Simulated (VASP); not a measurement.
## Electronic structure of SiGe (slab) in real space

Input file:

```
SYSTEM = SiGe
PREC = Accurate
ENCUT = 520
EDIFF = 1E-6
ISMEAR = 0
SIGMA = 0.1
LREAL = .False.
LASPH = .True.
NELM = 100
ALGO = Fast
ISIF = 2
LWAVE = .False.
LCHARG = .True.
LDIPOL = .True.
IDIPOL = 3
DIPOL = 0.5 0.5 0.500
GGA = PE
IVDW = 12
LELF = .True.
LVHAR = .True.
LVACPOTAV = .True.
NBANDS = 16
```

Launched as:

```sh
cat potpaw_PBE.64/Si/POTCAR potpaw_PBE.64/Ge_d/POTCAR > POTCAR
mpirun -np 1 vasp_std > vasp.out
```

Computed with Kohn-Sham DFT of a periodic cell, PBE with D3(BJ), VASP PAW PBE potentials, recommended in VASP.

Core electrons are frozen (PAW), and the valence fields are smoothed inside the atomic spheres.

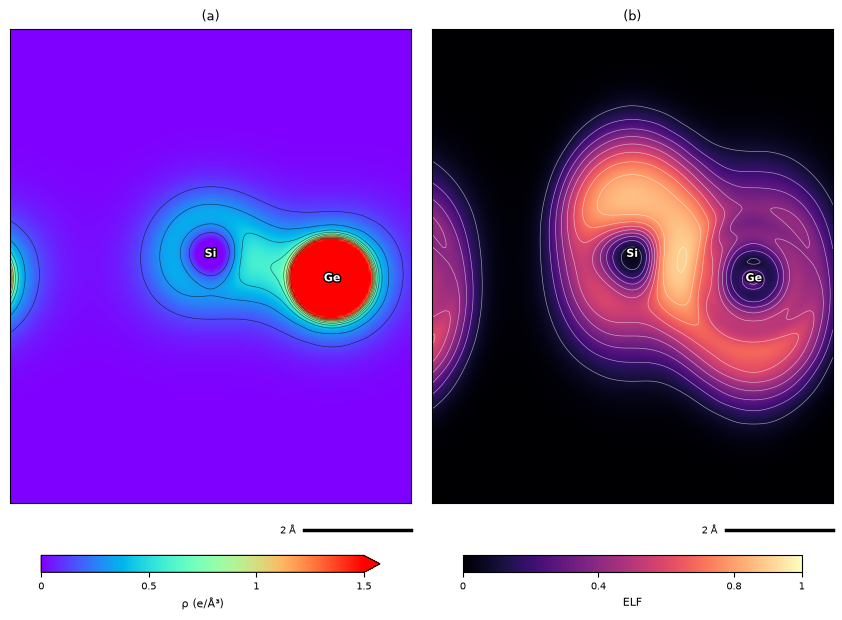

Figure 1. (a) valence electron density; (b) ELF on the (110) plane of the calculation cell, a cut from vacuum to vacuum.

### What does the map show?

The plane passes through Si and Ge nuclei.
Si–Ge (2.31 Å): the density is about 0.6 e/Å³ at the midpoint; the ELF peaks at about 0.90 between the atoms: localised, covalent bonding.
The density dies away to nearly zero in the vacuum.

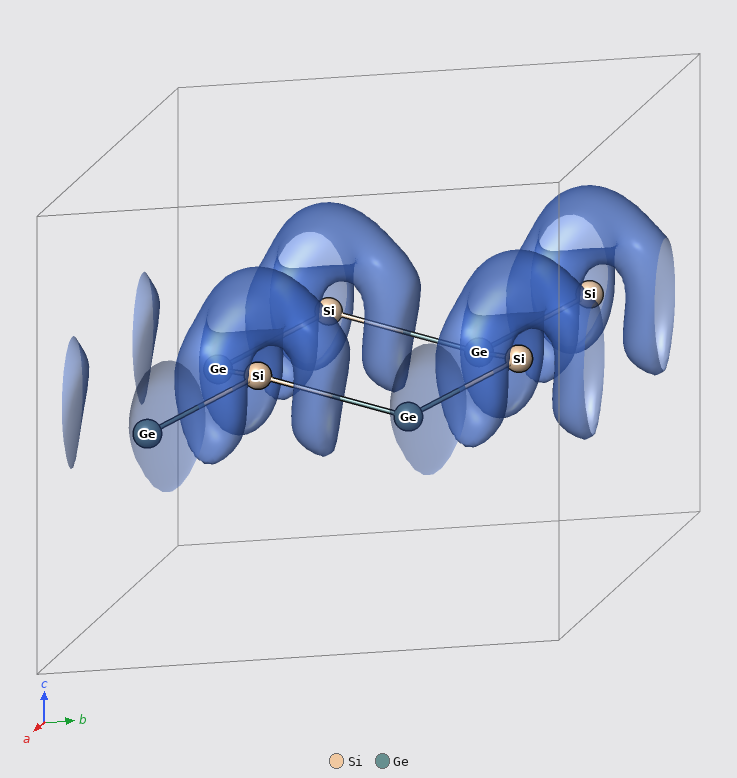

Figure 2. Isosurface of the ELF at 0.75 (blue), seen slightly off an axis. Core shells and regions of very low density are left out. Sticks mark near contacts.

### Identify the bonds, lone pairs and shells in this picture.

At this value the surface marks out one region on Si in which the atom's valence shell and bonds are merged, counted in one cell of 2 atoms. Counts are for one cell; the picture repeats the cell along the surface.

Run time: the PBE+D3(BJ) single point behind this (2 atoms in its input) took 6.6 min of wall time on one MPI rank of Intel Xeon Platinum 8375C (Ice Lake). The host was shared with other jobs, which can slow a run.
